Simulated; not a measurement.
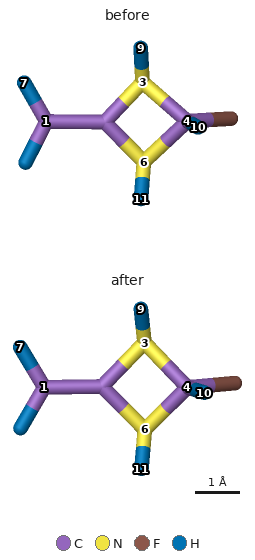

The structure of C3H5FN2 (coarse preliminary run) before (top) and after (bottom) a relaxation, at one scale.

A stick model, seen face on.

The start comes from a force field.

Level of theory: RKS PBE-D4/def2-SVP.

Input
```yaml
crystal:
  periodic: [false, false, false]
  atoms:
    - {symbol: C, position_ang: [-0.520100, -1.718400, 0.447900]}
    - {symbol: C, position_ang: [-0.303300, -0.390900, 0.229700]}
    - {symbol: N, position_ang: [0.461800, 0.459900, 0.800400]}
    - {symbol: C, position_ang: [0.480300, 1.303400, -0.330600]}
    - {symbol: F, position_ang: [0.080300, 2.555200, -0.063100]}
    - {symbol: N, position_ang: [-0.703200, 0.490200, -0.654500]}
    - {symbol: H, position_ang: [-0.076100, -2.207100, 1.258100]}
    - {symbol: H, position_ang: [-1.243800, -2.176400, -0.197800]}
    - {symbol: H, position_ang: [1.433200, 0.212700, 1.131400]}
    - {symbol: H, position_ang: [1.254000, 1.188600, -0.994600]}
    - {symbol: H, position_ang: [-0.797800, 0.225700, -1.606300]}
basis:
  gaussian: {orbitals: def2-SVP}
hamiltonian: {xc: pbe, dispersion: d4}
relax: {f_tol: 0.03, max_steps: 200}
```

Run as
```bash
dft run in.yaml --threads 4 --pin off --events-out ev --progress --plain --max-ram 10444MiB
```

Q: What changed between the two?

A: The atom that moves furthest after the best rigid fit is H10 (0.15 Å). Largest moves by element: H 0.15 Å, N 0.12 Å, F 0.09 Å, C 0.07 Å. Near-neighbour distances that change, for instance: C2–N3 1.279 → 1.421 Å, C2–N6 1.311 → 1.421 Å, C4–H10 1.026 → 1.118 Å, C1–H7 1.045 → 1.097 Å. Among the angles between lasting bonds that change: F5–C4–H10 117.3° → 106.2°, C4–N3–H9 112.3° → 121.5°, N3–C4–N6 80.5° → 88.7°. The energy falls by 145.0 kJ/mol in 4 accepted moves (5 points after the start). Largest force component: 8.5 eV/Å at the start, 0.016 eV/Å at the end. The line search rejected the trial step at point 3 of the run, counted from 0.

The run behind this (11 atoms in its input) took 7 s of wall time on 4 threads of Arm Neoverse V2. The host was shared with other jobs. The program was a development build.
